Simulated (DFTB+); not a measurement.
## Run report: ZnH₂O₂, geometry relaxation (part 1 of 2)

- system: ZnH₂O₂
- method: DFTB2, R-SCC (DFTB+ 25.1)

The geometry comes from this level: PBE0-D4/def2-TZVP.

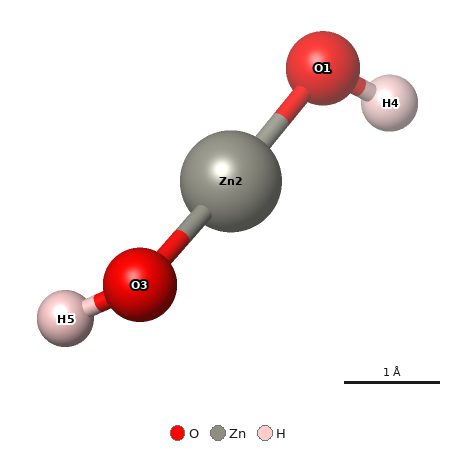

The starting structure (ball-and-stick view, seen at a tilt; atoms are numbered from 1 in the order of the input). Sticks mark near contacts. Bond lengths as drawn: H–O 0.96 Å and O–Zn 1.77 Å.

**The input (dftb_in.hsd)**
```
Geometry = GenFormat {
  <<< "mol.gen"
}

Driver = gDIIS {
  MovedAtoms = 1:-1
  MaxForceComponent = 0.001
  MaxSteps = 100
  AppendGeometries = Yes
}

Hamiltonian = DFTB {
  SCC = Yes
  SlaterKosterFiles = Type2FileNames {
    Prefix = "slakos/"
    Separator = ""
    Suffix = ".spl"
    LowerCaseTypeName = Yes
  }
  MaxAngularMomentum {
    O = "p"
    Zn = "d"
    H = "s"
  }
}

Analysis {
  PrintForces = Yes
}

Options {
  WriteResultsTag = Yes
}

InputVersion = 25.1
```

**File mol.gen**
```
5 C
O Zn H
   1  1     -0.713000     -0.275500     -1.616200
   2  2      0.044300     -0.184300     -0.024000
   3  1      0.834800     -0.256800      1.552900
   4  3     -1.554400      0.177900     -1.691600
   5  3      1.438200      0.465000      1.737600
```

Launched with:
```bash
dftb+ > output.log
```

**The program's output**
```
|  DFTB+ development version (commit: a23bfb2)

Reading input file 'dftb_in.hsd'
Parser version: 14

--------------------------------------------------------------------------------
Reading SK-files:
./slakos/oo.spl
./slakos/ozn.spl
./slakos/oh.spl
./slakos/znzn.spl
./slakos/znh.spl
./slakos/hh.spl
Done.
WARNING!
-> This driver is deprecated and will be removed in future versions.
Please use the GeometryOptimisation driver instead.
Path: dftbplusinput/Driver/gDIIS
Line: 5-10 (File: dftb_in.hsd)

Processed input in HSD format written to 'dftb_pin.hsd'

Starting initialization...
--------------------------------------------------------------------------------
OpenMP threads:              1
Chosen random seed:          385668092
Current stacksize:           unlimited
Mode:                        Modified gDIIS relaxation
WARNING!
-> This geometry optimisation method requires force related energies for accurate minimisation.
Self consistent charges:     Yes
SCC-tolerance:                 0.100000E-04
Max. scc iterations:                    100
Shell resolved Hubbard:      No
Spin polarisation:           No
Nr. of up electrons:            13.000000
Nr. of down electrons:          13.000000
Periodic boundaries:         No
Electronic solver:           Relatively robust
Mixer:                       Broyden mixer
Mixing parameter:                  0.200000
Nr. of chrg. vec. in memory:            100
Max. SCC-cycles:                        100
Nr. of moved atoms:                       5
Max. nr. of geometry steps:             100
Force tolerance:               0.100000E-02
Electronic temperature:              0.100000E-07 H      0.272114E-06 eV
Initial charges:             Set automatically (system chrg:   0.000E+00)
Included shells:             O:  s, p
                            Zn:  s, p, d
                             H:  s
Extra options:
                             Mulliken analysis
Force type                   original

--------------------------------------------------------------------------------

***  Geometry step: 0

 iSCC Total electronic   Diff electronic      SCC error
    1   -0.11850852E+02    0.00000000E+00    0.10038623E+01
    2   -0.11877796E+02   -0.11850852E+02    0.66164373E+00
    3   -0.11902169E+02   -0.26944587E-01    0.11651633E+00
    4   -0.11901037E+02   -0.24372269E-01    0.23309543E+00
    5   -0.11902435E+02    0.11313457E-02    0.25952459E-01
    6   -0.11902455E+02   -0.13974171E-02    0.86011176E-04
    7   -0.11902455E+02   -0.20449457E-04    0.66091994E-05

Total Energy:                      -11.7560181866 H         -319.8975 eV
Extrapolated to 0K:                -11.7560181866 H         -319.8975 eV
Total Mermin free energy:          -11.7560181866 H         -319.8975 eV
Force related energy:              -11.7560181866 H         -319.8975 eV

Maximal force component:             0.880977E-02
Averaged force norm:                 0.823244E-02

--------------------------------------------------------------------------------

***  Geometry step: 1

 iSCC Total electronic   Diff electronic      SCC error
    1   -0.11908460E+02    0.00000000E+00    0.26005871E-02
    2   -0.11908460E+02   -0.60048223E-02    0.17639923E-02
    3   -0.11908460E+02   -0.21051851E-06    0.57206480E-03
    4   -0.11908460E+02   -0.17896724E-06    0.28634764E-05

Total Energy:                      -11.7554958716 H         -319.8833 eV
Extrapolated to 0K:                -11.7554958716 H         -319.8833 eV
Total Mermin free energy:          -11.7554958716 H         -319.8833 eV
Force related energy:              -11.7554958716 H         -319.8833 eV

Maximal force component:             0.173486E-01
Averaged force norm:                 0.165087E-01

--------------------------------------------------------------------------------

***  Geometry step: 2

 iSCC Total electronic   Diff electronic      SCC error
    1   -0.11899180E+02    0.00000000E+00    0.46327523E-02
    2   -0.11899181E+02    0.92799262E-02    0.31127840E-02
    3   -0.11899182E+02   -0.71631093E-06    0.97686003E-03
    4   -0.11899182E+02   -0.58352829E-06    0.59180956E-05

Total Energy:                      -11.7561174865 H         -319.9002 eV
Extrapolated to 0K:                -11.7561174865 H         -319.9002 eV
Total Mermin free energy:          -11.7561174865 H         -319.9002 eV
Force related energy:              -11.7561174865 H         -319.9002 eV

Maximal force component:             0.493730E-02
Averaged force norm:                 0.468609E-02

--------------------------------------------------------------------------------

***  Geometry step: 3

 iSCC Total electronic   Diff electronic      SCC error
    1   -0.11895144E+02    0.00000000E+00    0.26481253E-02
    2   -0.11895144E+02    0.40377351E-02    0.16865076E-02
    3   -0.11895144E+02   -0.12721464E-06    0.62722662E-04
    4   -0.11895144E+02   -0.82370484E-07    0.58266168E-05

Total Energy:                      -11.7563622253 H         -319.9069 eV
Extrapolated to 0K:                -11.7563622253 H         -319.9069 eV
Total Mermin free energy:          -11.7563622253 H         -319.9069 eV
Force related energy:              -11.7563622253 H         -319.9069 eV

Maximal force component:             0.279397E-02
Averaged force norm:                 0.278186E-02

--------------------------------------------------------------------------------

***  Geometry step: 4

 iSCC Total electronic   Diff electronic      SCC error
    1   -0.11903733E+02    0.00000000E+00    0.52744112E-02
    2   -0.11903733E+02   -0.85883676E-02    0.35309403E-02
    3   -0.11903734E+02   -0.89717934E-06    0.10689596E-02
    4   -0.11903734E+02   -0.70939062E-06    0.14391122E-04
    5   -0.11903734E+02   -0.24839650E-07    0.59146345E-05

Total Energy:                      -11.7559331895 H         -319.8952 eV
Extrapolated to 0K:                -11.7559331895 H         -319.8952 eV
Total Mermin free energy:          -11.7559331895 H         -319.8952 eV
Force related energy:              -11.7559331895 H         -319.8952 eV

Maximal force component:             0.154103E-01
Averaged force norm:                 0.156321E-01

--------------------------------------------------------------------------------

***  Geometry step: 5

 iSCC Total electronic   Diff electronic      SCC error
    1   -0.11885444E+02    0.00000000E+00    0.59831023E-02
    2   -0.11885446E+02    0.18289761E-01    0.43529145E-02
    3   -0.11885447E+02   -0.11891828E-05    0.13470236E-02
    4   -0.11885447E+02   -0.10703623E-05    0.57168427E-04
    5   -0.11885447E+02   -0.38996426E-07    0.19565100E-04
    6   -0.11885447E+02   -0.48182258E-09    0.12130171E-06

Total Energy:                      -11.7564521043 H         -319.9093 eV
Extrapolated to 0K:                -11.7564521043 H         -319.9093 eV
Total Mermin free energy:          -11.7564521043 H         -319.9093 eV
Force related energy:              -11.7564521043 H         -319.9093 eV

Maximal force component:             0.995283E-02
Averaged force norm:                 0.987223E-02

--------------------------------------------------------------------------------

***  Geometry step: 6

 iSCC Total electronic   Diff electronic      SCC error
    1   -0.11907798E+02    0.00000000E+00    0.69058318E-02
    2   -0.11907799E+02   -0.22351040E-01    0.50824721E-02
    3   -0.11907800E+02   -0.14211402E-05    0.16004532E-02
    4   -0.11907801E+02   -0.13147948E-05    0.23940530E-04
    5   -0.11907801E+02   -0.51662335E-07    0.11702681E-04
    6   -0.11907801E+02   -0.97770680E-10    0.37892970E-07

Total Energy:                      -11.7553734688 H         -319.8800 eV
Extrapolated to 0K:                -11.7553734688 H         -319.8800 eV
Total Mermin free energy:          -11.7553734688 H         -319.8800 eV
Force related energy:              -11.7553734688 H         -319.8800 eV

Maximal force component:             0.211970E-01
Averaged force norm:                 0.216323E-01

--------------------------------------------------------------------------------

***  Geometry step: 7

 iSCC Total electronic   Diff electronic      SCC error
    1   -0.11909302E+02    0.00000000E+00    0.10747090E-02
    2   -0.11909302E+02   -0.15014795E-02    0.70509654E-03
    3   -0.11909302E+02   -0.34865730E-07    0.20075966E-03
    4   -0.11909302E+02   -0.26570520E-07    0.14376698E-04
    5   -0.11909302E+02   -0.94800967E-09    0.24352388E-06

Total Energy:                      -11.7551535627 H         -319.8740 eV
Extrapolated to 0K:                -11.7551535627 H         -319.8740 eV
Total Mermin free energy:          -11.7551535627 H         -319.8740 eV
Force related energy:              -11.7551535627 H         -319.8740 eV

Maximal force component:             0.239045E-01
Averaged force norm:                 0.244101E-01

--------------------------------------------------------------------------------

***  Geometry step: 8

 iSCC Total electronic   Diff electronic      SCC error
    1   -0.11901160E+02    0.00000000E+00    0.34021700E-02
    2   -0.11901160E+02    0.81420507E-02    0.23037908E-02
    3   -0.11901161E+02   -0.37213219E-06    0.76282159E-03
    4   -0.11901161E+02   -0.31261315E-06    0.25122265E-05

Total Energy:                      -11.7560901753 H         -319.8995 eV
Extrapolated to 0K:                -11.7560901753 H         -319.8995 eV
Total Mermin free energy:          -11.7560901753 H         -319.8995 eV
Force related energy:              -11.7560901753 H         -319.8995 eV

Maximal force component:             0.121495E-01
Averaged force norm:                 0.122974E-01

--------------------------------------------------------------------------------

***  Geometry step: 9

 iSCC Total electronic   Diff electronic      SCC error
    1   -0.11875871E+02    0.00000000E+00    0.15774349E-01
    2   -0.11875879E+02    0.25290008E-01    0.10104893E-01
    3   -0.11875885E+02   -0.83495327E-05    0.27384802E-02
    4   -0.11875885E+02   -0.60763991E-05    0.25634534E-03
    5   -0.11875885E+02   -0.19645100E-06    0.70105747E-04
    6   -0.11875885E+02   -0.10775357E-07    0.29335214E-06

Total Energy:                      -11.7553528802 H         -319.8794 eV
Extrapolated to 0K:                -11.7553528802 H         -319.8794 eV
Total Mermin free energy:          -11.7553528802 H         -319.8794 eV
Force related energy:              -11.7553528802 H         -319.8794 eV

Maximal force component:             0.229190E-01
Averaged force norm:                 0.227928E-01

--------------------------------------------------------------------------------

***  Geometry step: 10

 iSCC Total electronic   Diff electronic      SCC error
    1   -0.11874468E+02    0.00000000E+00    0.24410905E-02
    2   -0.11874468E+02    0.14175065E-02    0.15755636E-02
    3   -0.11874468E+02   -0.23932634E-06    0.30458769E-03
    4   -0.11874468E+02   -0.16426526E-06    0.77071143E-05

Total Energy:                      -11.7548222940 H         -319.8650 eV
Extrapolated to 0K:                -11.7548222940 H         -319.8650 eV
Total Mermin free energy:          -11.7548222940 H         -319.8650 eV
Force related energy:              -11.7548222940 H         -319.8650 eV

Maximal force component:             0.277207E-01
Averaged force norm:                 0.271236E-01

--------------------------------------------------------------------------------

***  Geometry step: 11

 iSCC Total electronic   Diff electronic      SCC error
    1   -0.11876055E+02    0.00000000E+00    0.47484260E-02
    2   -0.11876056E+02   -0.15865984E-02    0.29286642E-02
    3   -0.11876056E+02   -0.73686233E-06    0.62835193E-03
    4   -0.11876056E+02   -0.45600838E-06    0.16543103E-03
    5   -0.11876056E+02   -0.20813241E-07    0.76031918E-05

Total Energy:                      -11.7554434863 H         -319.8819 eV
Extrapolated to 0K:                -11.7554434863 H         -319.8819 eV
Total Mermin free energy:          -11.7554434863 H         -319.8819 eV
Force related energy:              -11.7554434863 H         -319.8819 eV

Maximal force component:             0.229796E-01
Averaged force norm:                 0.232943E-01

--------------------------------------------------------------------------------

***  Geometry step: 12

 iSCC Total electronic   Diff electronic      SCC error
    1   -0.11884754E+02    0.00000000E+00    0.80226213E-02
    2   -0.11884756E+02   -0.86975553E-02    0.48728989E-02
    3   -0.11884757E+02   -0.21479803E-05    0.87946824E-03
    4   -0.11884757E+02   -0.11562754E-05    0.33333686E-03
    5   -0.11884757E+02   -0.69960878E-07    0.28284105E-04
    6   -0.11884757E+02   -0.58093050E-08    0.37588038E-06

Total Energy:                      -11.7565144964 H         -319.9110 eV
Extrapolated to 0K:                -11.7565144964 H         -319.9110 eV
Total Mermin free energy:          -11.7565144964 H         -319.9110 eV
Force related energy:              -11.7565144964 H         -319.9110 eV
```

The DFTB+ run behind this (5 atoms in its input) took 0.1 s (wall time) on one thread of Intel Xeon 6975P-C (Granite Rapids). The host was shared, so the time is rough.
